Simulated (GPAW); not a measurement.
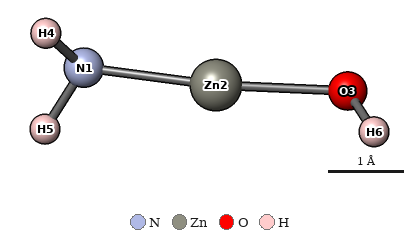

Fig. 1: The structure as given in the input (ball-and-stick view, seen at a tilt; atoms are numbered from 1 in the order of the input). Sticks mark near contacts. Bond lengths as drawn: H–N 1.01 Å, H–O 0.96 Å, N–Zn 1.81 Å and O–Zn 1.77 Å.

Run report: ZnNH$_{3}$O, property calculation

- system: ZnNH$_{3}$O, SMILES [NH2][Zn][OH]
- method: PBE/real-space grid, RKS, scalar-relativistic datasets (GPAW 26.7.0)

The geometry comes from this level: PBE0-D4/def2-TZVP.

Input file (gs.py)
```python
import numpy as np
from ase import Atoms
from ase.units import Bohr, Debye
from gpaw import GPAW

positions_bohr = np.array(
              [[ -1.939426,   0.189540,  -1.901064],
               [  0.605090,  -0.428212,   0.298766],
               [  3.164724,  -1.426743,   2.210602],
               [ -1.733068,   1.729288,  -3.012223],
               [ -3.698572,   0.239050,  -1.158213],
               [  3.601062,  -0.302923,   3.561945]])
molecule = Atoms('NZnOHHH', positions=positions_bohr * Bohr)
molecule.center(vacuum=4.5)

dft = GPAW(mode='fd', h=0.18, xc='PBE', maxiter=150, txt='-')
molecule.calc = dft

energy = molecule.get_potential_energy()
print(f'Energy: {energy:.5f} eV')
forces = molecule.get_forces()
print('Forces (eV/Ang)')
for symbol, f in zip(molecule.symbols, forces):
    print(f'{symbol:2} {f[0]:9.4f} {f[1]:9.4f} {f[2]:9.4f}')
dipole = molecule.get_dipole_moment() / Debye
print(f'Dipole                  {np.linalg.norm(dipole):.3f} D')
homo, lumo = dft.get_homo_lumo()
print(f'HOMO                    {homo:.3f} eV')
print(f'LUMO                    {lumo:.3f} eV')
print(f'Gap: {lumo - homo:.3f} eV')
```

Launch command:
```bash
python gs.py > gs.log
```

The program's output
```
__  _  _
 | _ |_)|_||  |
 |__||  | ||/\| - 26.7.0

units:  Angstrom and eV
cores:  1
OpenMP: False

Versions:
  Python: 3.12.14
  ASE:    3.29.0
  Numpy:  2.5.5
  Scipy:  1.18.1
  Libxc:  7.0.0

        _gpaw.cpython-312-x86_64-linux-gnu.so

Input parameters:
  mode=FD(),
  h=0.18,
  maxiter=150,
  xc=XC(name='PBE')

Diagonalizing LCAO Hamiltonian
Converting LCAO to fd mode
        .-------------------------------.
       /|                               |
      / |                               |
     /  |                               |
    /   |                               |
   /    |                               |
  /     |                               |
 *      |                               |
 |      |                               |
 |      |                H              |
 |      |               O               |
 |      |            Zn                 |
 |      |       H N                     |
 |      |          H                    |
 |      |                               |
 |      .-------------------------------.
 |     /                               /
 |    /                               /
 |   /                               /
 |  /                               /
 | /                               /
 |/                               /
 *-------------------------------*

Atoms  # Å, Bohr magnetons
|   | symbol |        x |        y |        z |    initial magnetic moments |
|---|--------|----------|----------|----------|-----------------------------|
| 0 |      N | 5.430900 | 5.355300 | 5.088000 | ( 0.0000,  0.0000,  0.0000) |
| 1 |     Zn | 6.777400 | 5.028400 | 6.252100 | ( 0.0000,  0.0000,  0.0000) |
| 2 |      O | 8.131900 | 4.500000 | 7.263800 | ( 0.0000,  0.0000,  0.0000) |
| 3 |      H | 5.540100 | 6.170100 | 4.500000 | ( 0.0000,  0.0000,  0.0000) |
| 4 |      H | 4.500000 | 5.381500 | 5.481100 | ( 0.0000,  0.0000,  0.0000) |
| 5 |      H | 8.362800 | 5.094700 | 7.978900 | ( 0.0000,  0.0000,  0.0000) |

Unit cell  # Å
| periodic |         x |         y |         z |   lengths |    angles |
|----------|-----------|-----------|-----------|-----------|-----------|
|       no | 12.862800 |  0.000000 |  0.000000 | 12.862800 | 90.000000 |
|       no |  0.000000 | 10.670100 |  0.000000 | 10.670100 | 90.000000 |
|       no |  0.000000 |  0.000000 | 12.478900 | 12.478900 | 90.000000 |

Number of symmetries: 1
Symmetry operations  # r_c * U_cc + t_c -> r_c
|   | kind |            matrix            |
|---|------|------------------------------|
| 0 |  E   |  1, 0, 0,  0, 1, 0,  0, 0, 1 |

BZ-sampling:
  Number of BZ points: 1
  Number of IBZ points: 1

  Monkhorst-Pack size: [1, 1, 1]
  Monkhorst-Pack shift: [0, 0, 0]

K-points  # in reciprocal-cell coordinates
|   |                                coordinates |     weight |
|---|--------------------------------------------|------------|
| 0 | (  0.00000000,   0.00000000,   0.00000000) | 1.00000000 |

Uniform wave function grid shape: (np.int64(71), np.int64(59), np.int64(67))
Spin-components: 1 (collinear spins)
Bands:           20
Projectors:      25
Spin-degeneracy: 2
Datatype:        float64

  Storage: CPU
  Wave functions: 44_906_080 bytes (44_906_080 per core)

Parallelization:
  kpt:    1
  domain: 1
  band:   1

Density:
  Valence electrons: 26.0
  Components: 1
  Grid points: [72 60 68]
  Charge: 0.0  # |e|

Potential:
  Grid points: [72 60 68]

species:
  N:
    name:    Nitrogen
    Z:       7.0
    valence: 5
    core:    2
    charge:  0.0  # [|e|]
    file:    N.PBE.gz
    compensation charges:
      type: gauss
      rc: 0.18  # [Å]
      lmax: 2
    cutoffs:
      filter: 1.11  # [Å]
      core: 0.96  # [Å]
    projectors
    | kind |    occ | energy [eV] | rcut [Å] |
    |------|--------|-------------|----------|
    |   2s |  2.000 |     -18.583 |    0.603 |
    |   2p |  3.000 |      -7.089 |    0.529 |
    |    s |        |       8.629 |    0.603 |
    |    p |        |      20.123 |    0.529 |
    |    d |        |       0.000 |    0.577 |

    Using partial waves for N as LCAO basis

  Zn:
    name:    Zinc
    Z:       30.0
    valence: 12
    core:    18
    charge:  0.0  # [|e|]
    file:    Zn.PBE.gz
    compensation charges:
      type: gauss
      rc: 0.37  # [Å]
      lmax: 2
    cutoffs:
      filter: 2.14  # [Å]
      core: 2.28  # [Å]
    projectors
    | kind |    occ | energy [eV] | rcut [Å] |
    |------|--------|-------------|----------|
    |   4s |  2.000 |      -5.977 |    1.286 |
    |   4p |  0.000 |      -1.117 |    1.270 |
    |   3d | 10.000 |     -10.142 |    1.180 |
    |    s |        |      21.234 |    1.286 |
    |    p |        |      26.095 |    1.270 |
    |    d |        |      17.070 |    1.180 |

    Using partial waves for Zn as LCAO basis

  O:
    name:    Oxygen
    Z:       8.0
    valence: 6
    core:    2
    charge:  0.0  # [|e|]
    file:    O.PBE.gz
    compensation charges:
      type: gauss
      rc: 0.21  # [Å]
      lmax: 2
    cutoffs:
      filter: 1.17  # [Å]
      core: 0.83  # [Å]
    projectors
    | kind |    occ | energy [eV] | rcut [Å] |
    |------|--------|-------------|----------|
    |   2s |  2.000 |     -23.961 |    0.688 |
    |   2p |  4.000 |      -9.029 |    0.598 |
    |    s |        |       3.251 |    0.688 |
    |    p |        |      18.182 |    0.598 |
    |    d |        |       0.000 |    0.619 |

    Using partial waves for O as LCAO basis

  H:
    name:    Hydrogen
    Z:       1.0
    valence: 1
    core:    0
    charge:  0.0  # [|e|]
    file:    H.PBE.gz
    compensation charges:
      type: gauss
      rc: 0.15  # [Å]
      lmax: 2
    cutoffs:
      filter: 0.85  # [Å]
      core: 0.53  # [Å]
    projectors
    | kind |    occ | energy [eV] | rcut [Å] |
    |------|--------|-------------|----------|
    |   1s |  1.000 |      -6.494 |    0.476 |
    |    s |        |      20.717 |    0.476 |
    |    p |        |       0.000 |    0.476 |

    Using partial waves for H as LCAO basis

Reference energy: -52421.370945  # eV

eigensolver:
  PPCG
  Converge bands: occupied
  niter=2

density mixing:
  MSR1-Mixer
  Pratt-step length: 0.05
  Maximum mixing coefficient: 0.75
  Old densities: 10
  SVD Regularization: 0.005
  Good broyden scale: 1.0
  Trust region scale: 1.0
  Backstep threshold: 4.0
  History deletion threshold: 6.0
  Fourier metric: weight=20.0, sigma=0.015

occupation numbers:
  # Zero width

FastPoissonSolver using
    Stencil: 6*3+1=19 point O(h^6) finite-difference Laplacian
    FFT axes: []
    FST axes: [np.int64(1), np.int64(2), np.int64(0)]

xc functional:
  name: PBE with 2 nearest neighbor stencil
interpolation: tri-quintic # 5. degree polynomial

Initialization done in: 2.688 s

convergence criteria:
- Maximum [total energy] change in last 3 cyles: 0.0005 eV / valence electron
- Maximum integral of absolute [dens]ity change: 0.0001 electrons / valence electron
- Maximum integral of absolute [eigenst]ate change: 4e-08 eV^2 / valence electron
maximum number of iterations: 150

SCF iterations
|iter     |     time |      energy | eigst |  dens |
|---------|----------|-------------|-------|-------|
|iter:   1| 00:00:04 |  -33.172939 | +1.12 |       |
|iter:   2| 00:00:07 |  -31.742620 | -0.07 | -0.75 |
|iter:   3| 00:00:08 |  -27.484249 | +0.45 | -0.80 |
|iter:   4| 00:00:10 |  -27.398326 | -0.17 | -1.33 |
|iter:   5| 00:00:12 |  -27.386765 | -0.96 | -1.62 |
|iter:   6| 00:00:14 |  -27.385403c| -1.77 | -2.44 |
|iter:   7| 00:00:16 |  -27.385096c| -2.68 | -2.74 |
|iter:   8| 00:00:17 |  -27.385177c| -3.28 | -3.01 |
|iter:   9| 00:00:19 |  -27.385180c| -3.88 | -3.50 |
|iter:  10| 00:00:21 |  -27.385180c| -4.54 | -3.86 |
|iter:  11| 00:00:23 |  -27.385180c| -4.93 | -4.29c|
|iter:  12| 00:00:25 |  -27.385180c| -5.94 | -4.61c|
|iter:  13| 00:00:27 |  -27.385180c| -6.52 | -5.11c|
|iter:  14| 00:00:29 |  -27.385180c| -7.25 | -5.55c|
|iter:  15| 00:00:30 |  -27.385180c| -7.59c| -5.85c|

Converged in 15 steps
SCF loop duration: 27.183 s (1.812 s/step)
Energy contributions relative to reference atoms: (reference = -52421.370945)

Energy contributions:
  Kinetic:          29.666723
  Coulomb:         -32.027196
  Zero:              0.862151
  External:          0.000000
  Xc:              -25.886859
  Entropy:           0.000000
  Spinorbit:         0.000000
  ----------------------------
  Free energy:     -27.385180
  Extrapolated:    -27.385180

dipole moment: (-0.225852, 0.420467, 0.095276)  # |e|*Ang

Fermi level: -3.780
Eigenvalues  # (at kpt = [0.000, 0.000, 0.000])
| band index |      eig [eV] | occ [0-2] |
|------------|---------------|-----------|
|          0 |       -23.742 |     2.000 |
|        ... |               |           |
|          5 |       -11.319 |     2.000 |
|          6 |       -11.318 |     2.000 |
|          7 |       -10.781 |     2.000 |
|          8 |       -10.129 |     2.000 |
|          9 |        -8.840 |     2.000 |
|         10 |        -7.644 |     2.000 |
|         11 |        -6.712 |     2.000 |
|         12 |        -5.861 |     2.000 |
|         13 |        -1.699 |     0.000 |
|         14 |        -0.466 |     0.000 |
|         15 |        -0.237 |     0.000 |
|         16 |        -0.058 |     0.000 |
|         17 |         0.871 |     0.000 |
|         18 |         1.049 |     0.000 |
|         19 |         1.738 |     0.000 |

Gap: 4.161 eV
Transition (v -> c):
  (s=0, k=0, n=12, [0.00, 0.00, 0.00]) -> (s=0, k=0, n=13, [0.00, 0.00, 0.00])
No difference between direct/indirect transitions
vacuum-level: 0.000  # V
Energy: -27.38518 eV

Forces  # eV/Ang
|        x |        y |        z |
|----------|----------|----------|
|  0.27207 | -0.39430 |  0.06348 |  # N    0
| -0.10992 |  0.16942 |  0.01416 |  # Zn   1
| -0.04001 | -0.48819 | -0.46471 |  # O    2
|  0.08607 |  0.31227 | -0.18148 |  # H    3
| -0.30936 |  0.00157 |  0.18463 |  # H    4
|  0.08019 |  0.42864 |  0.42807 |  # H    5

Force computation time: 0.075  # s
Forces (eV/Ang)
N     0.2721   -0.3943    0.0635
Zn   -0.1099    0.1694    0.0142
O    -0.0400   -0.4882   -0.4647
H     0.0861    0.3123   -0.1815
H    -0.3094    0.0016    0.1846
H     0.0802    0.4286    0.4281
Dipole                  2.338 D
HOMO                    -5.861 eV
LUMO                    -1.699 eV
Gap: 4.161 eV
```

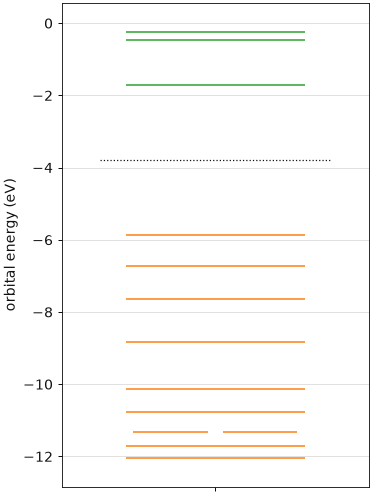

Fig. 2: Orbital energies near the frontier; the dotted line parts filled from empty levels, and levels within 0.02 eV of each other stand side by side. Highest filled −5.86 eV, lowest empty −1.70 eV, 4.16 eV apart.

Results in brief

```csv
quantity,value
outcome,converged
energy relative to the program's reference atoms,−27.3852 eV
largest force,0.675 eV/Å
HOMO,−5.86 eV
LUMO,−1.70 eV
dipole moment,2.34 D
hardware,"1 thread of Intel Xeon (Granite Rapids), 64 GiB of memory available, shared host"
wall time,30 s
peak memory,0.86 GiB
```
